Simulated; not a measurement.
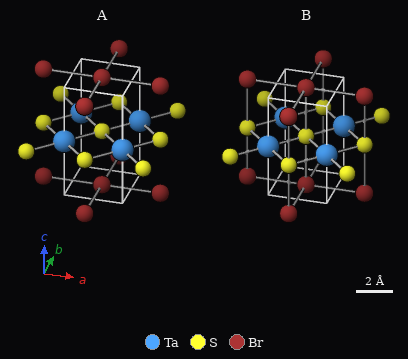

Two geometries of crystalline TaSBr (a generated structure, set up in P4/mmm), drawn at one scale. One is the start of a relaxation, the other its converged end. A ball-and-stick model of the cell of the calculation, seen from a free direction.

Computed with DFT PBE, scalar-relativistic, plane waves, PAW. Settings: plane-wave cutoff 420 eV; k-point mesh 14 × 14 × 8; occupations gaussian; smearing width 0.1 eV; collinear spin; cell and atoms relaxed; force threshold 0.01 eV/Å; at most 80 steps.

> Which geometry has the lower energy?

Structure B is the relaxed one. Over 4 accepted moves (5 points after the start) the energy falls by 9.4 meV per atom. All forces vanish by symmetry, so only the cell relaxes. The pressure goes from 0.00 to −0.02 GPa. At 1 point the geometry stayed and the basis and grid were re-selected for the new cell (energy shift of 0.2 meV per atom at most each time). The atoms keep their places relative to the cell (all moves are under 0.005 Å). The volume changes by −9.1 %, with a = b 3.401 → 3.408 Å (+0.2 %), c 6.879 → 6.224 Å (−9.5 %). Among the contacts that change: Br–S 3.440 → 3.112 Å, Br–Br 3.401 → 3.408 Å, S–Ta 2.405 → 2.410 Å. The space group stays P4/mmm (No. 123). The program noted that the starting moments weren't kept.

Timing: the PBE cell relaxation behind this (3 atoms in its input) took 2 min (wall time) on one thread of AMD EPYC 9R14 (Zen 4), with a peak memory of 0.74 GiB. Command: `dft run input.yaml --threads 1 --pin off --max-ram 2048MiB --backend cpu --events-out ev --progress --plain --runs-dir out`. The host was shared, so the time is rough. The program was a development build.
